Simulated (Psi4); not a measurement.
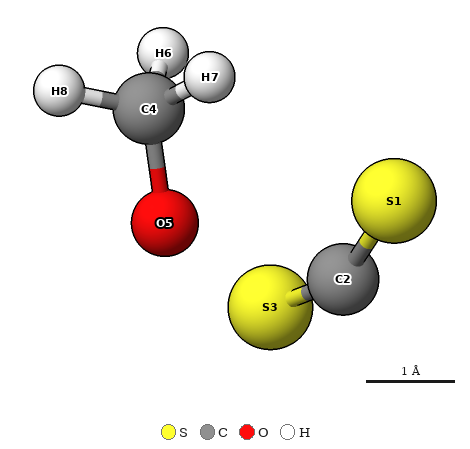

**Figure 1.** The input geometry (ball-and-stick view, seen at a tilt; atoms are numbered from 1 in the order of the input). Bond lengths as drawn: C–H 1.11 Å, C–O 1.36 Å and C–S 1.57 to 1.60 Å.

**Interaction calculation of C₂H₃OS₂ (charge −1) (part 1 of 2)**

The run: interaction calculation of C₂H₃OS₂, charge −1, SMILES S=C=S.C[O-]. Method and program: SAPT0-D3BJ/jun-cc-pVDZ, RHF (Psi4 1.11).

The geometry comes from this level: GFN2-xTB.

## Log
```
Psi4 1.11 release

   => Loading Basis Set <=

    Name: JUN-CC-PVDZ
    Role: ORBITAL
    Keyword: BASIS

   => Loading Basis Set <=

    Name: JUN-CC-PVDZ
    Role: ORBITAL
    Keyword: BASIS

  //>>>>>>>>>>>>>>>>>>>>>>>>>>>>>>>>>>>//
  //              Dimer HF             //
  //<<<<<<<<<<<<<<<<<<<<<<<<<<<<<<<<<<<//

   => Loading Basis Set <=

    Name: JUN-CC-PVDZ
    Role: ORBITAL
    Keyword: BASIS

         ---------------------------------------------------------
                                   SCF
                              RHF Reference
                        1 Threads,   1525 MiB Core
         ---------------------------------------------------------

  ==> Geometry <==

    Molecular point group: c1
    Full point group: C1

    Geometry (in Angstrom), charge = -1, multiplicity = 1:

       Center              X                  Y                   Z               Mass
    ------------   -----------------  -----------------  -----------------  -----------------
         S            0.815700000000    -2.161630000000     2.401130000000    31.972071174400
         C           -0.452920000000    -1.828910000000     1.487090000000    12.000000000000
         S           -1.278940000000    -1.072170000000     0.392270000000    31.972071174400
         C            0.204280000000     1.022110000000    -0.852870000000    12.000000000000
         O           -1.022880000000     0.448410000000    -0.910540000000    15.994914619570
         H            0.649050000000     1.117070000000    -1.863440000000     1.007825032230
         H            0.916880000000     0.435020000000    -0.242620000000     1.007825032230
         H            0.168820000000     2.040110000000    -0.411020000000     1.007825032230

  Running in c1 symmetry.

  Rotational constants: A =      0.16356  B =      0.03495  C =      0.02896 [cm^-1]
  Rotational constants: A =   4903.29373  B =   1047.85808  C =    868.12527 [MHz]
  Nuclear repulsion =  247.870857602995500

  Charge       = -1
  Multiplicity = 1
  Electrons    = 56
  Nalpha       = 28
  Nbeta        = 28

  ==> Algorithm <==

  SCF Algorithm Type is DF.
  DIIS enabled.
  MOM disabled.
  Fractional occupation disabled.
  Guess Type is SAD.
  Energy threshold   = 1.00e-08
  Density threshold  = 1.00e-08
  Integral threshold = 1.00e-12

  ==> Primary Basis <==

  Basis Set: JUN-CC-PVDZ
    Blend: JUN-CC-PVDZ
    Number of shells: 53
    Number of basis functions: 113
    Number of Cartesian functions: 118
    Spherical Harmonics?: true
    Max angular momentum: 2

   => Loading Basis Set <=

    Name: (JUN-CC-PVDZ AUX)
    Role: JKFIT
    Keyword: DF_BASIS_SCF

  ==> Integral Setup <==

  DFHelper Memory: AOs need 0.056 GiB; user supplied 1.118 GiB.
  SCF_SUBTYPE=INCORE selected. In-core MEM_DF algorithm will be used.
  Using in-core AOs.

  ==> MemDFJK: Density-Fitted J/K Matrices <==

    J tasked:                   Yes
    K tasked:                   Yes
    wK tasked:                   No
    Memory [MiB]:              1144
    Algorithm:                 Core
    Schwarz Cutoff:           1E-12
    Mask sparsity (%):       0.6892
    Fitting Condition:        1E-10

   => Auxiliary Basis Set <=

  Basis Set: (JUN-CC-PVDZ AUX)
    Blend: JUN-CC-PVDZ-JKFIT
    Number of shells: 186
    Number of basis functions: 548
    Number of Cartesian functions: 628
    Spherical Harmonics?: true
    Max angular momentum: 3

  Minimum eigenvalue in the overlap matrix is 5.6661159215E-04.
  Reciprocal condition number of the overlap matrix is 7.4828149992E-05.
    Using symmetric orthogonalization.

  ==> Pre-Iterations <==

  SCF Guess: Superposition of Atomic Densities via on-the-fly atomic UHF (no occupation information).

   -------------------------
    Irrep   Nso     Nmo
   -------------------------
     A        113     113
   -------------------------
    Total     113     113
   -------------------------

  ==> Iterations <==

                           Total Energy        Delta E     RMS |[F,P]|

   @DF-RHF iter SAD:  -946.39884608419027   -9.46399e+02   0.00000e+00
   @DF-RHF iter   1:  -947.17686949847428   -7.78023e-01   4.99906e-03 ADIIS/DIIS
   @DF-RHF iter   2:  -947.20811292670248   -3.12434e-02   5.02333e-03 ADIIS/DIIS
   @DF-RHF iter   3:  -947.34863684917991   -1.40524e-01   7.72055e-04 ADIIS/DIIS
   @DF-RHF iter   4:  -947.35363955266371   -5.00270e-03   3.21821e-04 ADIIS/DIIS
   @DF-RHF iter   5:  -947.35491658757428   -1.27703e-03   1.23429e-04 ADIIS/DIIS
   @DF-RHF iter   6:  -947.35523424214409   -3.17655e-04   5.58082e-05 DIIS
   @DF-RHF iter   7:  -947.35538491802595   -1.50676e-04   2.98746e-05 DIIS
   @DF-RHF iter   8:  -947.35543533504790   -5.04170e-05   1.60386e-05 DIIS
   @DF-RHF iter   9:  -947.35544883666284   -1.35016e-05   5.34065e-06 DIIS
   @DF-RHF iter  10:  -947.35545017444929   -1.33779e-06   1.79334e-06 DIIS
   @DF-RHF iter  11:  -947.35545023432792   -5.98786e-08   5.08904e-07 DIIS
   @DF-RHF iter  12:  -947.35545024141948   -7.09156e-09   1.73062e-07 DIIS
   @DF-RHF iter  13:  -947.35545024227906   -8.59586e-10   6.05235e-08 DIIS
   @DF-RHF iter  14:  -947.35545024240059   -1.21531e-10   2.14760e-08 DIIS
   @DF-RHF iter  15:  -947.35545024241526   -1.46656e-11   8.77544e-09 DIIS
  Energy and wave function converged.

  ==> Post-Iterations <==

    Orbital Energies [Eh]
    ---------------------

    Doubly Occupied:

       1A    -91.843420     2A    -91.783610     3A    -20.321557
       4A    -11.181818     5A    -11.100100     6A     -8.839197
       7A     -8.788171     8A     -6.520818     9A     -6.517104
      10A     -6.516429    11A     -6.470875    12A     -6.467606
      13A     -6.466834    14A     -1.118887    15A     -0.942964
      16A     -0.817226    17A     -0.711981    18A     -0.518770
      19A     -0.433874    20A     -0.429324    21A     -0.406857
      22A     -0.337247    23A     -0.327142    24A     -0.321080
      25A     -0.229872    26A     -0.225000    27A     -0.172132
      28A     -0.127994

    Virtual:

      29A      0.180914    30A      0.195889    31A      0.206823
      32A      0.210705    33A      0.225380    34A      0.230617
      35A      0.236385    36A      0.237200    37A      0.268344
      38A      0.273582    39A      0.279125    40A      0.293917
      41A      0.300713    42A      0.316918    43A      0.324117
      44A      0.352903    45A      0.407933    46A      0.439781
      47A      0.443990    48A      0.449827    49A      0.474375
      50A      0.480032    51A      0.491031    52A      0.515567
      53A      0.532320    54A      0.571275    55A      0.624449
      56A      0.669795    57A      0.856086    58A      0.872806
      59A      0.895406    60A      0.903207    61A      0.948815
      62A      0.955781    63A      0.967377    64A      0.978032
      65A      0.989755    66A      0.999734    67A      1.004230
      68A      1.017805    69A      1.022538    70A      1.030251
      71A      1.063952    72A      1.074727    73A      1.094644
      74A      1.110677    75A      1.125960    76A      1.182111
      77A      1.220226    78A      1.237072    79A      1.255040
      80A      1.290274    81A      1.378357    82A      1.390412
      83A      1.399141    84A      1.493788    85A      1.544789
      86A      1.606989    87A      1.626728    88A      1.700215
      89A      1.721145    90A      1.727022    91A      1.797534
      92A      1.847177    93A      1.900455    94A      2.019649
      95A      2.056406    96A      2.074910    97A      2.134381
      98A      2.159441    99A      2.185190   100A      2.207071
     101A      2.399891   102A      2.511468   103A      2.521478
     104A      2.617851   105A      2.713632   106A      2.890966
     107A      2.945103   108A      2.976333   109A      3.294375
     110A      3.393910   111A      3.655422   112A      3.661851
     113A      3.924341

    Final Occupation by Irrep:
              A
    DOCC [    28 ]
    NA   [    28 ]
    NB   [    28 ]

  @DF-RHF Final Energy:  -947.35545024241526

   => Energetics <=

    Nuclear Repulsion Energy =            247.8708576029954997
    One-Electron Energy =               -1810.5768318397913390
    Two-Electron Energy =                 615.3505239943805236
    Total Energy =                       -947.3554502424152588

Computation Completed

Properties will be evaluated at   0.000000,   0.000000,   0.000000 [a0]

Properties computed using the SCF density matrix

 Multipole Moments:

 ------------------------------------------------------------------------------------
     Multipole            Electronic (a.u.)      Nuclear  (a.u.)        Total (a.u.)
 ------------------------------------------------------------------------------------

 L = 1.  Multiply by 2.5417464519 to convert [e a0] to [Debye]
 Dipole X            :         29.8578850          -29.0110188            0.8468662
 Dipole Y            :         94.8620900          -93.3564768            1.5056132
 Dipole Z            :        -74.1302671           73.1292263           -1.0010408
 Magnitude           :                                                    1.9965310

 ------------------------------------------------------------------------------------

	total time  =          2 seconds =       0.03 minutes

  //>>>>>>>>>>>>>>>>>>>>>>>>>>>>>>>>>>>//
  //            Monomer A HF           //
  //<<<<<<<<<<<<<<<<<<<<<<<<<<<<<<<<<<<//

  ==> Geometry <==

    Molecular point group: c1
    Full point group: C1

    Geometry (in Angstrom), charge = 0, multiplicity = 1:

       Center              X                  Y                   Z               Mass
    ------------   -----------------  -----------------  -----------------  -----------------
         S            0.815700000000    -2.161630000000     2.401130000000    31.972071174400
         C           -0.452920000000    -1.828910000000     1.487090000000    12.000000000000
         S           -1.278940000000    -1.072170000000     0.392270000000    31.972071174400
      Gh(C)           0.204280000000     1.022110000000    -0.852870000000    12.000000000000
      Gh(O)          -1.022880000000     0.448410000000    -0.910540000000    15.994914619570
      Gh(H)           0.649050000000     1.117070000000    -1.863440000000     1.007825032230
      Gh(H)           0.916880000000     0.435020000000    -0.242620000000     1.007825032230
      Gh(H)           0.168820000000     2.040110000000    -0.411020000000     1.007825032230

  Running in c1 symmetry.

  Rotational constants: A =      0.16356  B =      0.03495  C =      0.02896 [cm^-1]
  Rotational constants: A =   4903.29373  B =   1047.85808  C =    868.12527 [MHz]
  Nuclear repulsion =  107.909828688408965

  Charge       = 0
  Multiplicity = 1
  Electrons    = 38
  Nalpha       = 19
  Nbeta        = 19

  ==> Iterations <==

                           Total Energy        Delta E     RMS |[F,P]|

   @DF-RHF iter SAD:  -832.42055209263401   -8.32421e+02   0.00000e+00
   @DF-RHF iter   1:  -832.89313428192315   -4.72582e-01   1.42574e-03 ADIIS/DIIS
   @DF-RHF iter   2:  -832.90834555416041   -1.52113e-02   7.30400e-04 ADIIS/DIIS
   @DF-RHF iter   3:  -832.91265387034287   -4.30832e-03   3.74802e-04 ADIIS/DIIS
   @DF-RHF iter   4:  -832.91391091192463   -1.25704e-03   7.75738e-05 DIIS
   @DF-RHF iter   5:  -832.91403786829846   -1.26956e-04   2.89201e-05 DIIS
   @DF-RHF iter   6:  -832.91405046769285   -1.25994e-05   9.02043e-06 DIIS
   @DF-RHF iter   7:  -832.91405138649850   -9.18806e-07   1.85277e-06 DIIS
   @DF-RHF iter   8:  -832.91405145207636   -6.55779e-08   6.15105e-07 DIIS
   @DF-RHF iter   9:  -832.91405146117847   -9.10211e-09   2.55222e-07 DIIS
   @DF-RHF iter  10:  -832.91405146399302   -2.81455e-09   7.68813e-08 DIIS
   @DF-RHF iter  11:  -832.91405146425916   -2.66141e-10   1.78458e-08 DIIS
   @DF-RHF iter  12:  -832.91405146427451   -1.53477e-11   6.75872e-09 DIIS
  Energy and wave function converged.

  ==> Post-Iterations <==

    Final Occupation by Irrep:
              A
    DOCC [    19 ]
    NA   [    19 ]
    NB   [    19 ]

  @DF-RHF Final Energy:  -832.91405146427451

   => Energetics <=

    Nuclear Repulsion Energy =            107.9098286884089646
    One-Electron Energy =               -1364.1667476422721847
    Two-Electron Energy =                 423.3428674895887980
    Total Energy =                       -832.9140514642745075

Computation Completed

Properties will be evaluated at   0.000000,   0.000000,   0.000000 [a0]

Properties computed using the SCF density matrix

 Multipole Moments:

 ------------------------------------------------------------------------------------
     Multipole            Electronic (a.u.)      Nuclear  (a.u.)        Total (a.u.)
 ------------------------------------------------------------------------------------

 L = 1.  Multiply by 2.5417464519 to convert [e a0] to [Debye]
 Dipole X            :         19.0974292          -19.1417162           -0.0442870
 Dipole Y            :        118.5984026         -118.5127756            0.0856270
 Dipole Z            :       -101.4205694          101.3213323           -0.0992371
 Magnitude           :                                                    0.1383522

 ------------------------------------------------------------------------------------

	total time  =          2 seconds =       0.03 minutes

  //>>>>>>>>>>>>>>>>>>>>>>>>>>>>>>>>>>>//
  //            Monomer B HF           //
  //<<<<<<<<<<<<<<<<<<<<<<<<<<<<<<<<<<<//

  ==> Geometry <==

    Molecular point group: c1
    Full point group: C1

    Geometry (in Angstrom), charge = -1, multiplicity = 1:

       Center              X                  Y                   Z               Mass
    ------------   -----------------  -----------------  -----------------  -----------------
      Gh(S)           0.815700000000    -2.161630000000     2.401130000000    31.972071174400
      Gh(C)          -0.452920000000    -1.828910000000     1.487090000000    12.000000000000
      Gh(S)          -1.278940000000    -1.072170000000     0.392270000000    31.972071174400
         C            0.204280000000     1.022110000000    -0.852870000000    12.000000000000
         O           -1.022880000000     0.448410000000    -0.910540000000    15.994914619570
         H            0.649050000000     1.117070000000    -1.863440000000     1.007825032230
         H            0.916880000000     0.435020000000    -0.242620000000     1.007825032230
         H            0.168820000000     2.040110000000    -0.411020000000     1.007825032230

  Running in c1 symmetry.

  Rotational constants: A =      0.16356  B =      0.03495  C =      0.02896 [cm^-1]
  Rotational constants: A =   4903.29373  B =   1047.85808  C =    868.12527 [MHz]
  Nuclear repulsion =   34.424825828661817

  Charge       = -1
  Multiplicity = 1
  Electrons    = 18
  Nalpha       = 9
  Nbeta        = 9

  ==> Iterations <==

                           Total Energy        Delta E     RMS |[F,P]|
```

The Psi4 run behind this (8 atoms in its input) took 11 s of wall time on one thread of AMD EPYC 7B13 (Zen 3). Launch command: `psi4 job.dat job.out -n 1`. The host was shared with other jobs, which can slow a run.
